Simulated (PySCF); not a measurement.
```json
{"atom": "C", "x (Å)": "0.9981", "y (Å)": "-0.7577", "z (Å)": "-0.4247"}
{"atom": "C", "x (Å)": "1.0409", "y (Å)": "0.4386", "z (Å)": "0.1481"}
{"atom": "Si", "x (Å)": "-0.4523", "y (Å)": "1.4883", "z (Å)": "0.6219"}
{"atom": "O", "x (Å)": "-1.8396", "y (Å)": "0.8619", "z (Å)": "-0.0407"}
{"atom": "C", "x (Å)": "-2.5202", "y (Å)": "-0.1979", "z (Å)": "0.3255"}
{"atom": "C", "x (Å)": "-3.7321", "y (Å)": "-0.4808", "z (Å)": "-0.4997"}
{"atom": "S", "x (Å)": "-2.0819", "y (Å)": "-1.1241", "z (Å)": "1.5899"}
{"atom": "S", "x (Å)": "2.5431", "y (Å)": "1.2892", "z (Å)": "0.5499"}
{"atom": "Si", "x (Å)": "4.0801", "y (Å)": "-0.2228", "z (Å)": "0.5512"}
{"atom": "H", "x (Å)": "1.8770", "y (Å)": "-1.3220", "z (Å)": "-0.6947"}
{"atom": "H", "x (Å)": "0.0507", "y (Å)": "-1.2234", "z (Å)": "-0.6412"}
{"atom": "H", "x (Å)": "-0.5625", "y (Å)": "1.5925", "z (Å)": "2.0707"}
{"atom": "H", "x (Å)": "-0.4822", "y (Å)": "2.7544", "z (Å)": "-0.0940"}
{"atom": "H", "x (Å)": "-3.4634", "y (Å)": "-0.5065", "z (Å)": "-1.5554"}
{"atom": "H", "x (Å)": "-4.4567", "y (Å)": "0.3228", "z (Å)": "-0.3652"}
{"atom": "H", "x (Å)": "-4.1788", "y (Å)": "-1.4247", "z (Å)": "-0.2029"}
{"atom": "H", "x (Å)": "4.3533", "y (Å)": "-0.6584", "z (Å)": "-0.8152"}
{"atom": "H", "x (Å)": "3.6136", "y (Å)": "-1.3234", "z (Å)": "1.3827"}
{"atom": "H", "x (Å)": "5.2032", "y (Å)": "0.5032", "z (Å)": "1.1167"}
```

Geometry: GFN2-xTB.

Level of theory: PBE0/pcSseg-1, SCF density, gas phase, non-relativistic (PySCF 2.14.0).

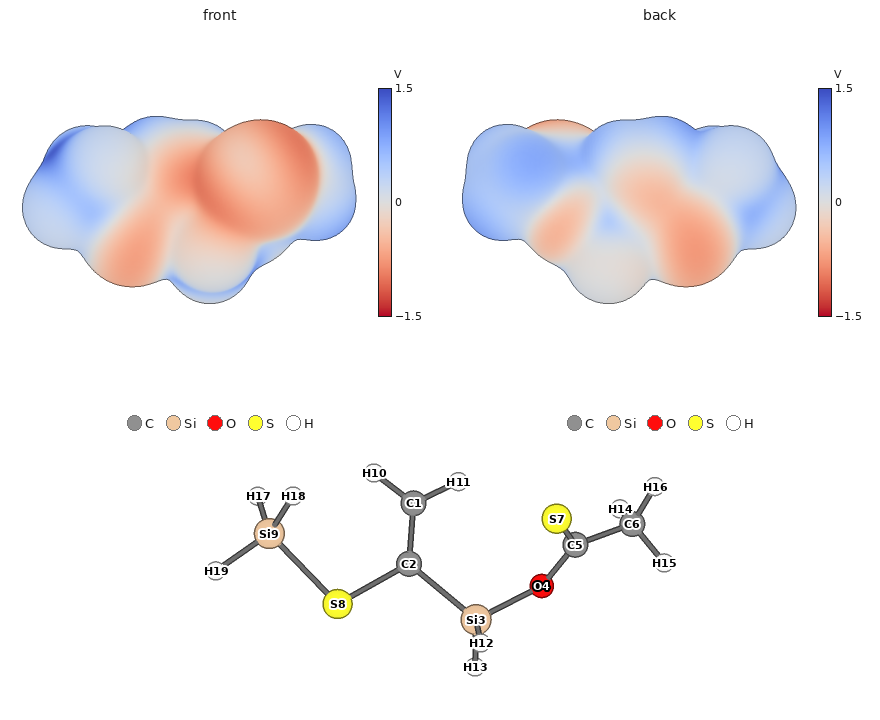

C₄H₁₀OS₂Si₂. The molecular electrostatic potential painted on the density surface at 0.001 e/bohr³, seen from the front and from behind; red is negative and blue positive. The bare structure is drawn below in the same view.

### Where is the surface potential most negative and most positive?

The most negative region (about −0.9 V) lies over C1, C2 and S7, the most positive (about +1.2 V) over Si9.

### How polar is the molecule by this calculation?

Its dipole moment is 1.77 D.

Timing: the PBE0/pcSseg-1 NMR shielding run behind this (19 atoms in its input) took 1.8 min (wall time) on one thread of Arm Neoverse N1, with a peak memory of 1.1 GiB. The host was shared, so the time is rough.
